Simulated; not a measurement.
# The IrCl3 monolayer between two gates

Wanted: Fermi level and gate voltage of the IrCl3 monolayer as it is charged.

Method: plane-wave DFT, PBE-D3(BJ), built-in PAW.

### Step 1. Starting point

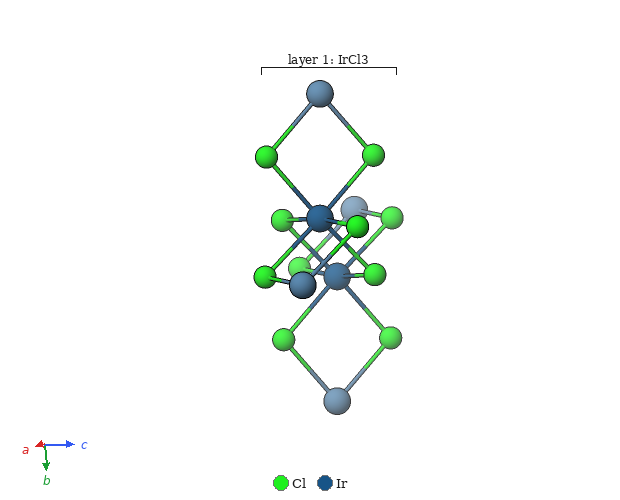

The cell as given, from the side, with the c axis across the page (chlorine green, iridium blue). Some periodic images of atoms are drawn too.

The cell holds 8 atoms: 6 Cl and 2 Ir. Its edges and angles: a = 6.028 Å, b = 6.028 Å, c = 36.449 Å, α = 90.0°, β = 90.0°, γ = 120.0°. Vacuum lies along c.

### Step 2. Relaxing the slab

The starting cell is a guess, so the in-plane lattice and the atoms are relaxed first, with the slab cut off from its images along the normal.

input.yaml

```yaml
crystal:
  lattice:
    - [6.02825, 0.0, 0.0]
    - [-3.014125, 5.2206176404, 0.0]
    - [0.0, 0.0, 36.448882002]
  atoms:
    - { symbol: Cl, position: [0.64, 0.0, 0.4622912714] }
    - { symbol: Cl, position: [0.0, 0.64, 0.4622912714] }
    - { symbol: Cl, position: [0.36, 0.36, 0.4622912714] }
    - { symbol: Ir, position: [0.3333333333, 0.6666666667, 0.5] }
    - { symbol: Ir, position: [0.6666666667, 0.3333333333, 0.5] }
    - { symbol: Cl, position: [0.36, 0.0, 0.5377087286] }
    - { symbol: Cl, position: [0.0, 0.36, 0.5377087286] }
    - { symbol: Cl, position: [0.64, 0.64, 0.5377087286] }
  periodic: [true, true, false]
kpoints:
  mp_grid: { grid: [6, 6, 1] }
hamiltonian:
  xc: pbe
  dispersion: d3bj
scf:
  occupations: { method: fermi_dirac, width: 0.05 }
  convergence: { dr2_threshold: 1.0e-09 }
relax:
  f_tol: 0.004
  max_steps: 90
  cell: {}
output:
  write_potential: true
  write_density: true
  volumetric_format: npy
```

Command:

```sh
$ dft run input.yaml --threads 4 --pin off --max-ram 12288MiB --backend cpu --events-out ev --progress --plain --runs-dir out
```

Numbers of over 12 decimals in the logs are rounded to 6 here.

The program printed:

```text
Warning: relax.cell: scf.convergence.dr2_threshold = 1e-9 eV is looser than the 4.92204731531e-10 eV advised for a relaxation that steers and ends on the stress (1e-10 eV for each atom of the cell: 8, times the square of relax.cell.stress_2d_tol = 0.05 N/m over 12.7 Å (the atoms' height at the walk's start and 5 Å past either face), 3.922e-2 GPa, over a crystal's default 0.05). What an SCF threshold leaves in a stress goes as its square root, and in the free energy as the threshold itself, and one threshold admits the most on a small cell: [figures from the program's tests cut] Set scf.convergence.dr2_threshold to 4.92204731531e-10 eV or tighter. [rest of the remark cut]
Engine: dft, aarch64-unknown-linux-gnu
Pseudopotentials: kind: paw
Pseudopotential: Cl, paw, valence charge 7, recommended cutoff 420 eV (normal), Cl.paw
Pseudopotential: Ir, paw, valence charge 17, recommended cutoff 420 eV (normal), Ir.paw
Functional definition: PBE
  parameter kappa = 0.804
  parameter beta = 0.066725
  exchange = pbe_x(kappa = kappa, mu = beta*pi^2/3)
  correlation = pbe_c(beta = beta)
Crystal: 8 atoms, lattice volume = 1147.090 Å³
Basis set: ecut = 420 eV, 22399 PW (Γ), exchange–correlation on 90×90×500 points (8 copies of the dense FFT grid, shifted against one another)
Bands: 46, of which v1, the nominal top of the filled ones, is band 38 counted from 1 (37 counted from 0)
Symmetry: 12 space group operations
Space group: P-31m (ITA 162), of the structure as read, at distance tolerance 1.0e-4 Å
k-points: 7 of 36
Non-local potential: Cl, projectors of the file, l = 0: 2, l = 1: 2, l = 2: 2
Non-local potential: Ir, projectors of the file, l = 0: 3, l = 1: 2, l = 2: 2, l = 3: 1
PAW form: soft (Blöchl's): semilocal exchange-correlation on the pseudo side does not see the compensation charge
PAW one-centre angular grid: Cl, 110 points (default); XC on 64 Gauss nodes
PAW one-centre angular grid: Ir, 590 points (default); XC on 64 Gauss nodes
Initial density: superposition of atomic densities (neutral atoms: chi_scale 0, normalization atom), corrected by the library's trained network
Initial wavefunctions: pseudopotential atomic-orbital guess
Functional: x = pbe(κ = 0.804, μ = 0.219515), c = pbe(β = 0.066725)
SCF iter   1: F=—  HF=-30352.951213 eV  |F-HF|=—  |Δ(HF+E_count)|=         —  Δρ=7.27e-4  dr2=4.96e-3  ethr=1.77e-3  ⟨swp⟩=13.6  Hψ=2011  notcnv=0
preconditioner: auto → Resta (q_TF=auto, 1.736 Å⁻¹)  ε∞=1.8  [insulator: Δε(μ)=1.979 eV  Ē_g=9.756 eV  σ=0.050 eV  W_gap=1.00  n_scr=110 (ndim 8)  ℏωp=8.5 eV  f_vac=0.820  D(μ)=0.00/eV (n_scr^D=0)  ε∞_Penn≈1.8  vacuum switching on, ρ_ref=6.9e-3 e/Å³]
SCF iter   2: F=—  HF=-30352.955771 eV  |F-HF|=—  |Δ(HF+E_count)|=   4.56e-3  Δρ=4.02e-4  dr2=1.51e-3  ethr=6.52e-6  ⟨swp⟩=4.4  Hψ=885  notcnv=0  defer=1
SCF iter   3: F=—  HF=-30352.957744 eV  |F-HF|=—  |Δ(HF+E_count)|=   1.97e-3  Δρ=2.27e-4  dr2=8.88e-4  ethr=1.98e-6  ⟨swp⟩=2.7  Hψ=720  notcnv=0
SCF iter   4: F=—  HF=-30352.958269 eV  |F-HF|=—  |Δ(HF+E_count)|=   5.25e-4  Δρ=3.83e-5  dr2=3.07e-5  ethr=1.17e-6  ⟨swp⟩=3.7  Hψ=591  notcnv=0
SCF iter   5: F=—  HF=-30352.958236 eV  |F-HF|=—  |Δ(HF+E_count)|=   3.30e-5  Δρ=1.49e-5  dr2=2.16e-6  ethr=4.03e-8  ⟨swp⟩=3.0  Hψ=684  notcnv=0
SCF iter   6: F=—  HF=-30352.958168 eV  |F-HF|=—  |Δ(HF+E_count)|=   6.74e-5  Δρ=4.70e-6  dr2=3.22e-7  ethr=2.85e-9  ⟨swp⟩=3.1  Hψ=626  notcnv=0
SCF iter   7: F=—  HF=-30352.958169 eV  |F-HF|=—  |Δ(HF+E_count)|=   4.83e-7  Δρ=1.42e-6  dr2=2.94e-8  ethr=4.24e-10  ⟨swp⟩=3.0  Hψ=602  notcnv=0
SCF iter   8: F=-30352.958169 eV  HF=-30352.958169 eV  |F-HF|=5.34e-9  |Δ(HF+E_count)|=   1.16e-7  Δρ=2.53e-7  dr2=5.01e-10  ethr=1.32e-12  ⟨swp⟩=9.0  Hψ=2822  notcnv=0
SCF 1 converged in 8 iterations: F = -30352.958169 eV  dr2 = 5.01e-10
  greatest PAW one-centre occupation: 1.000 electrons in one spin orbital (limit 2), on the Ir atom at site 4 (counted from 0), in its partial waves of l = 0
relax step   1: F+E_penalty+E_count = -30352.95816889 eV  Δ(F+E_penalty+E_count) = +0.000e0 eV  max|allowed force component| = 3.793e-1 eV/Å  Δτ_max = 0.0000 Å  P = -0.206 N/m  Ω = 1147.090 Å³  fix = [c, alpha, beta]  reactions: c +0.000 N/m  (8 SCF iters, accepted)
Crystal: 8 atoms, lattice volume = 1154.956 Å³
Basis set: ecut = 420 eV, 22519 PW (Γ), exchange–correlation on 90×90×500 points (8 copies of the dense FFT grid, shifted against one another)
Initial density: handed on by an earlier stage of this run
Initial wavefunctions: those handed on with the density
iter 1 solved again at ethr=1.78e-4 eV; its pass at ethr=3.10e-3 eV (dr2=1.35e-1 eV) is discarded
SCF iter   1: F=—  HF=-30353.052901 eV  |F-HF|=—  |Δ(HF+E_count)|=         —  Δρ=5.52e-3  dr2=1.35e-1  ethr=1.78e-4  ⟨swp⟩=2.9  Hψ=1736  notcnv=0
preconditioner: auto → Resta (q_TF=auto, 1.734 Å⁻¹)  ε∞=1.7  [insulator: Δε(μ)=2.067 eV  Ē_g=9.872 eV  σ=0.050 eV  W_gap=1.00  n_scr=110 (ndim 8)  ℏωp=8.5 eV  f_vac=0.827  D(μ)=0.00/eV (n_scr^D=0)  ε∞_Penn≈1.7  vacuum switching on, ρ_ref=7.1e-3 e/Å³]
SCF iter   2: F=—  HF=-30353.021315 eV  |F-HF|=—  |Δ(HF+E_count)|=   3.16e-2  Δρ=2.45e-3  dr2=2.62e-2  ethr=1.78e-4  ⟨swp⟩=3.0  Hψ=562  notcnv=0
SCF iter   3: F=—  HF=-30353.018756 eV  |F-HF|=—  |Δ(HF+E_count)|=   2.56e-3  Δρ=8.29e-4  dr2=1.31e-2  ethr=3.44e-5  ⟨swp⟩=4.0  Hψ=797  notcnv=0
SCF iter   4: F=—  HF=-30353.016386 eV  |F-HF|=—  |Δ(HF+E_count)|=   2.37e-3  Δρ=2.46e-4  dr2=9.66e-4  ethr=1.72e-5  ⟨swp⟩=2.3  Hψ=496  notcnv=0
SCF iter   5: F=—  HF=-30353.016277 eV  |F-HF|=—  |Δ(HF+E_count)|=   1.09e-4  Δρ=6.95e-5  dr2=3.72e-5  ethr=1.27e-6  ⟨swp⟩=3.1  Hψ=573  notcnv=0
SCF iter   6: F=—  HF=-30353.016265 eV  |F-HF|=—  |Δ(HF+E_count)|=   1.23e-5  Δρ=1.43e-5  dr2=1.73e-6  ethr=4.90e-8  ⟨swp⟩=3.0  Hψ=761  notcnv=0
SCF iter   7: F=—  HF=-30353.016194 eV  |F-HF|=—  |Δ(HF+E_count)|=   7.15e-5  Δρ=2.94e-6  dr2=5.66e-8  ethr=2.27e-9  ⟨swp⟩=3.1  Hψ=707  notcnv=0
SCF iter   8: F=—  HF=-30353.016194 eV  |F-HF|=—  |Δ(HF+E_count)|=   6.16e-8  Δρ=6.12e-7  dr2=4.19e-9  ethr=7.44e-11  ⟨swp⟩=2.6  Hψ=649  notcnv=0
SCF iter   9: F=-30353.016194 eV  HF=-30353.016194 eV  |F-HF|=1.96e-10  |Δ(HF+E_count)|=   4.89e-9  Δρ=1.01e-7  dr2=1.05e-10  ethr=1.32e-12  ⟨swp⟩=11.0  Hψ=2499  notcnv=0
SCF 2 converged in 9 iterations: F = -30353.016194 eV  dr2 = 1.05e-10
relax step   2: F+E_penalty+E_count = -30353.01619372 eV  Δ(F+E_penalty+E_count) = -5.802e-2 eV  max|allowed force component| = 2.597e-1 eV/Å  Δτ_max = 0.1472 Å  P = -0.052 N/m  Ω = 1154.956 Å³  energy of the carried Pulay correction = -1.273e-4 eV  fix = [c, alpha, beta]  reactions: c -0.000 N/m  (9 SCF iters, accepted)
[...]
SCF iter   6: F=—  HF=-30353.060620 eV  |F-HF|=—  |Δ(HF+E_count)|=   6.30e-5  Δρ=5.40e-6  dr2=2.81e-7  ethr=7.04e-9  ⟨swp⟩=3.3  Hψ=697  notcnv=0
SCF iter   7: F=—  HF=-30353.060620 eV  |F-HF|=—  |Δ(HF+E_count)|=   1.22e-7  Δρ=1.67e-6  dr2=1.76e-8  ethr=3.70e-10  ⟨swp⟩=2.7  Hψ=639  notcnv=0
SCF iter   8: F=—  HF=-30353.060620 eV  |F-HF|=—  |Δ(HF+E_count)|=   1.80e-8  Δρ=3.50e-7  dr2=1.27e-9  ethr=2.32e-11  ⟨swp⟩=2.7  Hψ=649  notcnv=0
SCF iter   9: F=-30353.060620 eV  HF=-30353.060620 eV  |F-HF|=1.96e-10  |Δ(HF+E_count)|=  4.58e-10  Δρ=5.54e-8  dr2=2.72e-11  ethr=1.32e-12  ⟨swp⟩=10.4  Hψ=2382  notcnv=0
SCF 3 converged in 9 iterations: F = -30353.060620 eV  dr2 = 2.72e-11
relax step   3: F+E_penalty+E_count = -30353.06061991 eV  Δ(F+E_penalty+E_count) = -4.443e-2 eV  max|allowed force component| = 3.488e-2 eV/Å  Δτ_max = 0.0642 Å  P = +0.093 N/m  Ω = 1160.976 Å³  energy of the carried Pulay correction = -2.242e-4 eV  fix = [c, alpha, beta]  reactions: c +0.000 N/m  (9 SCF iters, accepted)
[...]
relax step   4: F+E_penalty+E_count = -30353.06112155 eV  Δ(F+E_penalty+E_count) = -5.016e-4 eV  max|allowed force component| = 1.858e-3 eV/Å  Δτ_max = 0.0050 Å  P = +0.017 N/m  Ω = 1161.018 Å³  energy of the carried Pulay correction = -2.249e-4 eV  fix = [c, alpha, beta]  reactions: c +0.000 N/m  (7 SCF iters, accepted)
Initial wavefunctions: pseudopotential atomic-orbital guess (no wavefunctions were taken with the density)
iter 1 solved again at ethr=5.73e-7 eV; its pass at ethr=3.10e-3 eV (dr2=4.35e-4 eV) is discarded
SCF iter   1: F=—  HF=-30353.060247 eV  |F-HF|=—  |Δ(HF+E_count)|=         —  Δρ=2.30e-5  dr2=2.10e-7  ethr=5.73e-7  ⟨swp⟩=5.4  Hψ=3220  notcnv=0
eigensolver tolerance schedule: the retry pair's looser diagonalisation over-reported the residual by 2073.55 of it (diagonalisation noise at 0.62 of the residual, at the tolerance the schedule requests for it); recorded, not acted on — ethr = c·dr2/N_el stays at c = 1.0e-1
preconditioner: auto → Resta (q_TF=auto, 1.732 Å⁻¹)  ε∞=1.7  [insulator: Δε(μ)=2.081 eV  Ē_g=9.866 eV  σ=0.050 eV  W_gap=1.00  n_scr=110 (ndim 8)  ℏωp=8.4 eV  f_vac=0.825  D(μ)=0.00/eV (n_scr^D=0)  ε∞_Penn≈1.7  vacuum switching on, ρ_ref=7.1e-3 e/Å³]
SCF iter   2: F=—  HF=-30353.060895 eV  |F-HF|=—  |Δ(HF+E_count)|=   6.48e-4  Δρ=1.15e-5  dr2=4.76e-8  ethr=2.76e-10  ⟨swp⟩=4.3  Hψ=1049  notcnv=0
SCF iter   3: F=—  HF=-30353.061332 eV  |F-HF|=—  |Δ(HF+E_count)|=   4.37e-4  Δρ=8.12e-7  dr2=1.94e-9  ethr=6.27e-11  ⟨swp⟩=3.0  Hψ=703  notcnv=0
iter 4 met the thresholds in force, and the SCF goes on: an eigenvalue changes by 26.69 meV, over its tolerance of 1.09 meV (output.eigenvalues, Limitations)
SCF iter   4: F=-30353.061342 eV  HF=-30353.061341 eV  |F-HF|=9.77e-7  |Δ(HF+E_count)|=   8.93e-6  Δρ=2.40e-7  dr2=7.81e-10  ethr=1.32e-12  ⟨swp⟩=26.6  Hψ=3010  notcnv=0
iter 5 met the thresholds in force, and the SCF goes on: an eigenvalue changes by 16.28 meV, over its tolerance of 1.06 meV (output.eigenvalues, Limitations)
SCF iter   5: F=-30353.061342 eV  HF=-30353.061341 eV  |F-HF|=3.10e-7  |Δ(HF+E_count)|=   6.68e-7  Δρ=1.17e-7  dr2=1.65e-10  ethr=1.03e-12  ⟨swp⟩=11.0  Hψ=2225  notcnv=0
Mixer restart at iter 5: flushing history
SCF iter   6: F=-30353.061342 eV  HF=-30353.061342 eV  |F-HF|=1.62e-9  |Δ(HF+E_count)|=   3.10e-7  Δρ=2.61e-7  dr2=1.76e-9  ethr=1.00e-12  ⟨swp⟩=2.9  Hψ=636  notcnv=0  κ⁻¹=1.0e0(r=1)
SCF iter   7: F=-30353.061342 eV  HF=-30353.061342 eV  |F-HF|=4.37e-11  |Δ(HF+E_count)|=  3.93e-10  Δρ=1.39e-8  dr2=4.99e-12  ethr=1.00e-12  ⟨swp⟩=11.3  Hψ=2316  notcnv=0
SCF 5 converged in 7 iterations: F = -30353.061342 eV  dr2 = 4.99e-12
relax step   5: F+E_penalty+E_count = -30353.06134176 eV  Δ(F+E_penalty+E_count) = -2.202e-4 eV  max|allowed force component| = 1.854e-3 eV/Å  Δτ_max = 0.0000 Å  P = +0.017 N/m  Ω = 1161.018 Å³  fix = [c, alpha, beta]  reactions: c +0.000 N/m  stress off target by 1.69e-2 N/m on what of the cell is left free  SCF on the basis re-selected at this cell (its energy is not comparable with the rows above)  (7 SCF iters)
basis re-selected at this cell: Δ(F+E_penalty+E_count) = -2.202e-4 eV, ΔP = -0.000 N/m vs the last step (what re-selecting the basis moved, of the pressure what is left beyond the Pulay correction that the steps carried, after the strain that the cell walked since its last selection, with what the two solves' SCF thresholds leave and, on support functions, any second-order correction that the steps lacked; it is no m [...]
SCF converged after 7 iterations
an eigenvalue changed by more than its tolerance at an iteration that met the thresholds in force, so the SCF went on 2 times, its first undamped step at iteration 5: the last check found none over its tolerance
Free energy (F): -30353.061342 eV
Harris-Foulkes:  -30353.061342 eV  (|F-HF|=4.37e-11)
Internal energy: -30353.061342 eV  (E = F + TS)
E sigma→0 (E₀):  -30353.061342 eV
Fermi energy:    -5.109795 eV
--- Per-component energies (eV) ---
  E_band       = -1752.739905
  E_kinetic    = 2213.348300
  E_local      = -135062.352128  (includes V_loc(G=0)·N_el)
  E_nonlocal   = 318.185168
  E_hartree    = 66275.363336
  E_xc         = -1174.575303
  E_vxc        = -1326.892581  (∫ρ·V_xc dr)
  E_paw        = -22403.085080  (= ΣΔE_a)
  E_vpaw       = -445.756330  (= ΣTr[D̂ρ^β])
  E_aug_tail   = 0.000674  (compensation charges beyond the density's cutoff)
  E_ewald      = 59481.525802
  E_disp       = -1.472112  (pairwise vdW)
  E_smearing   = -0.000000  (= −TS)
  E_closure    = 0.000000  (closes the sum)
  Σ components = -30353.061342   (vs F -30353.061342, Δ=0.00e0)
--- Forces (eV/Å), atoms counted from 1 ---
  atom   1  Cl     0.00185388    -0.00000000     0.00032372
  atom   2  Cl    -0.00092694     0.00160551     0.00032372
  atom   3  Cl    -0.00092694    -0.00160551     0.00032372
  atom   4  Ir     0.00000000    -0.00000000    -0.00000000
  atom   5  Ir     0.00000000     0.00000000     0.00000000
  atom   6  Cl    -0.00185388     0.00000000    -0.00032372
  atom   7  Cl     0.00092694    -0.00160551    -0.00032372
  atom   8  Cl     0.00092694     0.00160551    -0.00032372
  max |Σ_I F_I| component: 3.47e-18 eV/Å
--- 2D stress c σ (N/m, compression-positive) ---
        0.016880       0.000000      -0.000000
       -0.000000       0.016880       0.000000
       -0.000000       0.000000       0.000000
  P = ½ c Tr σ = 0.0169 N/m
--- Band table (eV; the first three rows and the last of 7) ---
  k-point 0: bands = [... 34 lower, -6.8071, -6.5290, -6.2545, -6.2545, -3.9573, -3.9573, -3.7075, -3.7075, ... 4 higher]
  k-point 1: bands = [... 34 lower, -6.7133, -6.4347, -6.2788, -6.2481, -3.9742, -3.9535, -3.8337, -3.7253, ... 4 higher]
  k-point 2: bands = [... 34 lower, -6.6984, -6.3507, -6.2361, -6.1823, -4.0191, -3.9875, -3.8779, -3.7883, ... 4 higher]
  k-point 6: bands = [... 34 lower, -6.7407, -6.4368, -6.2087, -6.2087, -4.0210, -3.9216, -3.9216, -3.6962, ... 4 higher]
  ° read free of the cell's end (the report's vacuum.weakly_bound_levels)
--- Relaxed structure (4 steps of the walk, 4 accepted, 1 SCFs on fresh bases) ---
  F+E_penalty+E_count = -30353.06134176 eV   max|allowed force component| = 1.854e-3 eV/Å   (the final SCF, on the basis selected at the relaxed cell)
  cell:  # Å, volume = 1161.0179 Å³
    - [6.064738, 0.0, 0]
    - [-3.032369, 5.252217, 0]
    - [0, 0, 36.448882002]
  atoms:
    - { symbol: Cl, position: [0.648808, -3.5305088788126093e-19, 0.464357] }
    - { symbol: Cl, position: [0, 0.648808, 0.464357] }
    - { symbol: Cl, position: [0.351192, 0.351192, 0.464357] }
    - { symbol: Ir, position: [0.333333, 0.666667, 0.500000] }
    - { symbol: Ir, position: [0.666667, 0.333333, 0.500000] }
    - { symbol: Cl, position: [0.351192, -3.5305088788126093e-19, 0.535643] }
    - { symbol: Cl, position: [-5.551115123125783e-17, 0.351192, 0.535643] }
    - { symbol: Cl, position: [0.648808, 0.648808, 0.535643] }
```

It took 50 s on 4 threads of Arm Neoverse V1, shared host; peak memory 1.9 GiB; 3.2 min of CPU time.

Step by step:

```tsv
step	energy less that of the first step (eV)	largest force component (eV/Å)	volume (Å³)
1	0.0000	0.3793	1147.09
2	-0.0580	0.2597	1154.96
3	-0.1025	0.0349	1160.98
4	-0.1030	0.0019	1161.02
5*	-0.1032	0.0019	1161.02
```

Relaxation steps marked * repeat the geometry before them on a plane-wave basis chosen anew for their cell, so energy and pressure can jump there.

The run keeps the 12 symmetry operations that it works with, so distortions that break them were not tested.

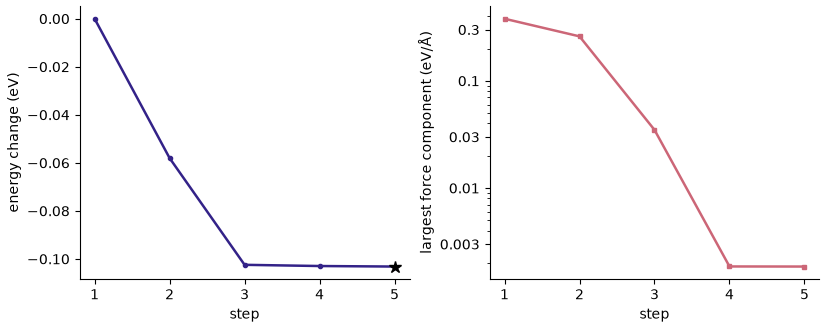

Energy and largest force along the relaxation. Stars mark steps on a basis chosen anew.

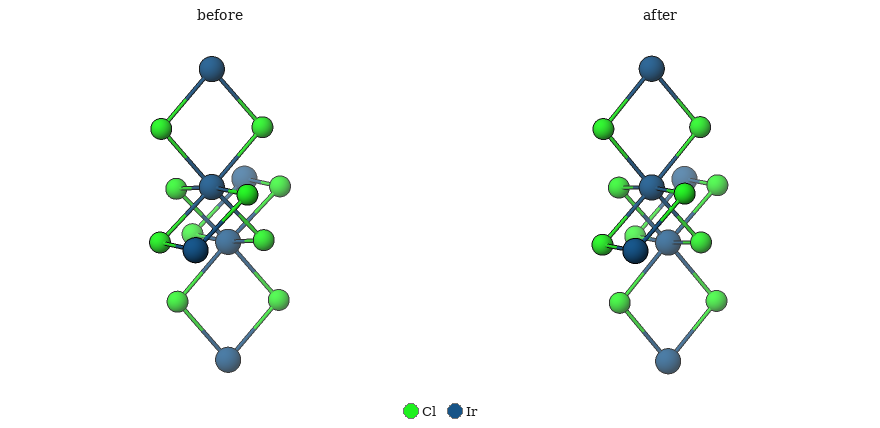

The structure before and after the relaxation, drawn at the same scale.

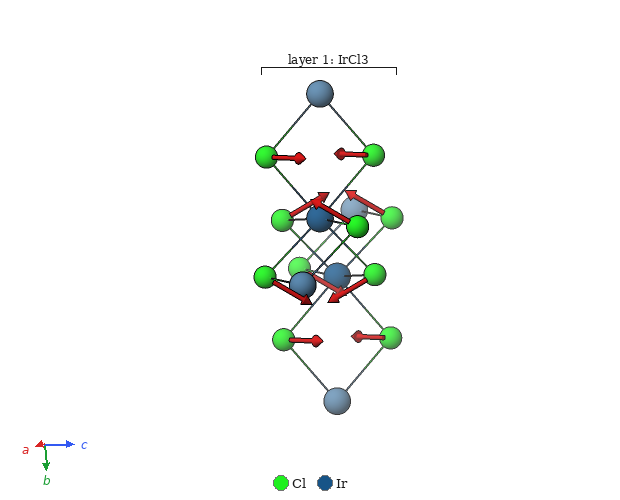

Displacements in the relaxation, exaggerated, measured against the changing cell; the longest in the cell stands for 0.09 Å. Some periodic images of atoms are drawn too.

```tsv
cell as run	before	after	change
a (Å)	6.028	6.065	+0.6 %
b (Å)	6.028	6.065	+0.6 %
```

The atoms that moved most (Å, along periodic axes as changes of fractional coordinates times the final cell, across vacuum about the mean position):

```tsv
atom	dx	dy	dz	length
Cl1	0.053	0.000	0.075	0.092
Cl2	-0.027	0.046	0.075	0.092
Cl3	-0.027	-0.046	0.075	0.092
Cl8	0.027	0.046	-0.075	0.092
Cl7	0.027	-0.046	-0.075	0.092
Cl6	-0.053	0.000	-0.075	0.092
```

Numbers from this step:

- gap on the k-mesh: 2.081 eV

The lattice constant a goes from 6.028 to 6.065 Å.

(Part 1 of 3 ends here.)

[Logs are printed without paths, hosts, clocks, repeated set-up lines and the standing remarks that a program may print on its own settings, such as how far it seeks lower states.]

[Hosts, paths, dates, database ids (printed as entryN), source tags and the programs' standing remarks are cut or masked in the printed files.]

[Maps of the electrostatic potential energy from the program leave out the sawtooth potential of an applied field or a dipole correction, so their vacuum need not be flat; planar profiles and work functions include it.]
